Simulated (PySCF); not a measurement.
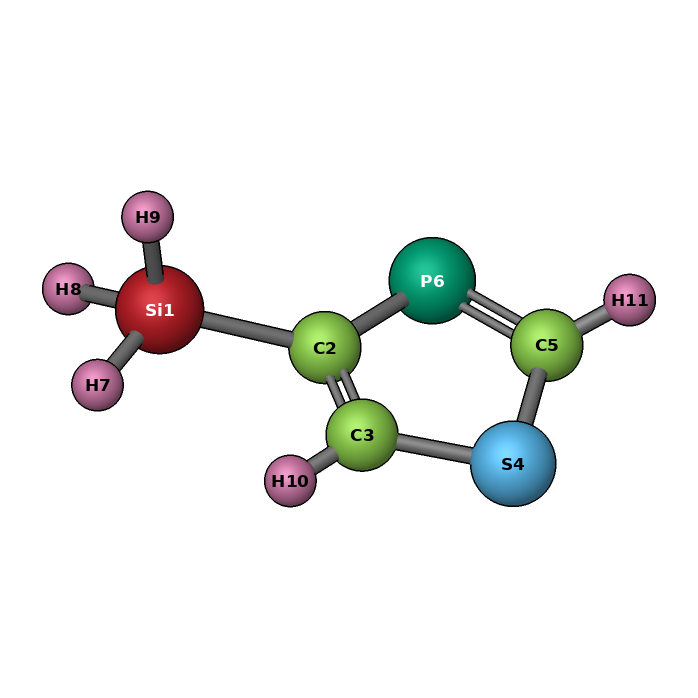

The questions are on isotropic NMR shieldings of the C atoms. Geometry: a frame of a GFN2-xTB molecular-dynamics simulation, not a minimum. Level of theory: GIAO PBE0/pcSseg-1 NMR shielding, non-relativistic, gas phase (PySCF 2.14.0).

List the isotropic NMR shieldings of the C atoms.

```
atom  σ (ppm)
  C2     31.1
  C3     37.8
  C5     21.8
```

The PBE0/pcSseg-1 NMR shielding run behind this (11 atoms in its input) took 43 s of wall time on one thread (processor not recorded).
